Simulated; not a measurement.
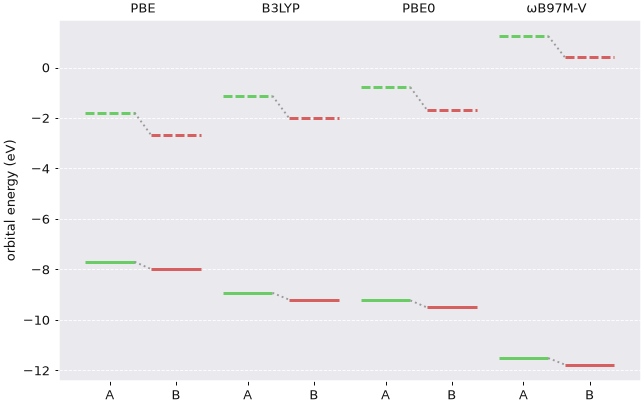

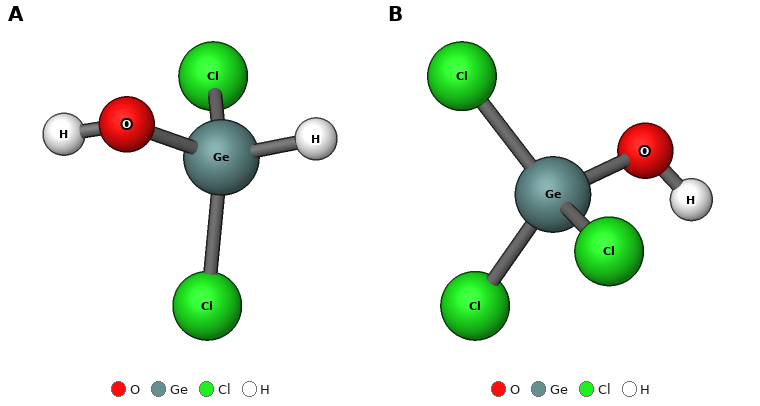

One change: A, GeH₂OCl₂ (SMILES [OH][GeH]([Cl])[Cl]), becomes B, GeHOCl₃ (SMILES [OH][Ge]([Cl])([Cl])[Cl]). H on Ge is replaced by Cl. HOMO (solid) and LUMO (dashed) computed in def2-TZVPP at PBE0-D4/def2-TZVP geometries, both minima by their frequencies, gas phase. Empty levels above zero depend strongly on the basis.

> What does the change do to HOMO and LUMO?

PBE: the HOMO falls by 0.29 eV, the LUMO falls by 0.89 eV, and the separation goes from 5.90 to 5.31 eV. B3LYP: the HOMO falls by 0.27 eV, the LUMO falls by 0.88 eV, and the separation goes from 7.80 to 7.19 eV. PBE0: the HOMO falls by 0.28 eV, the LUMO falls by 0.89 eV, and the separation goes from 8.44 to 7.83 eV. ωB97M-V: the HOMO falls by 0.26 eV, the LUMO falls by 0.83 eV, and the separation goes from 12.75 to 12.18 eV.

> Do the functionals agree on the effect?

They agree on the direction for both levels; the HOMO shift lies between −0.29 and −0.26 eV and the LUMO shift between −0.89 and −0.83 eV, while the separations themselves differ by up to 6.9 eV between functionals.
